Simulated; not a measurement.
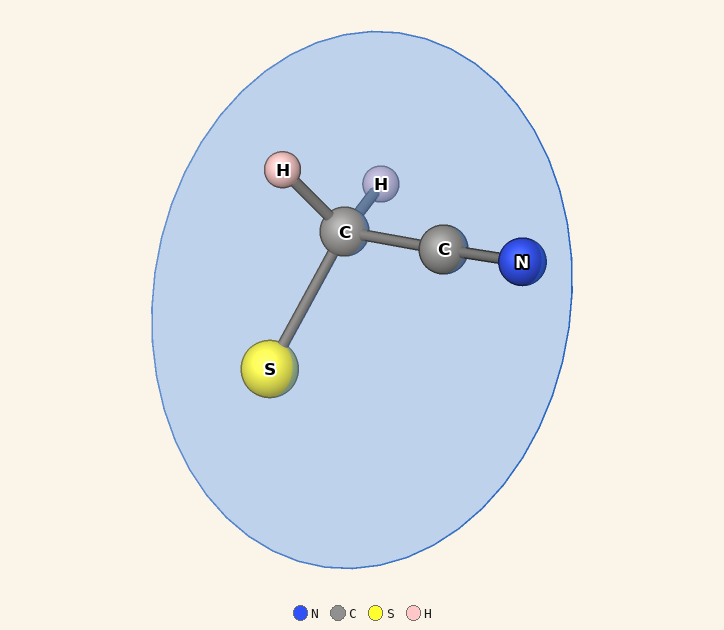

All proper rotation axes (lines) and mirror planes (discs) of the structure are drawn in. Distant atoms are faded towards the background colour. The species has charge −1 and is a spin singlet. The computed structure is the end point of a PBE0-D4/def2-TZVPD optimisation. No frequency run is at hand to confirm it as a minimum.

### Name the symmetry elements and the point group.

It has 1 mirror plane. Point group Cs. The group has 2 operations. The geometry is achiral, and symmetry allows a dipole moment.

Run time: the PBE0-D4/def2-TZVPD run behind this (6 atoms in its input) took 27 s on 2 threads of Arm Neoverse V1. The host was shared with other jobs. The program was a development build.
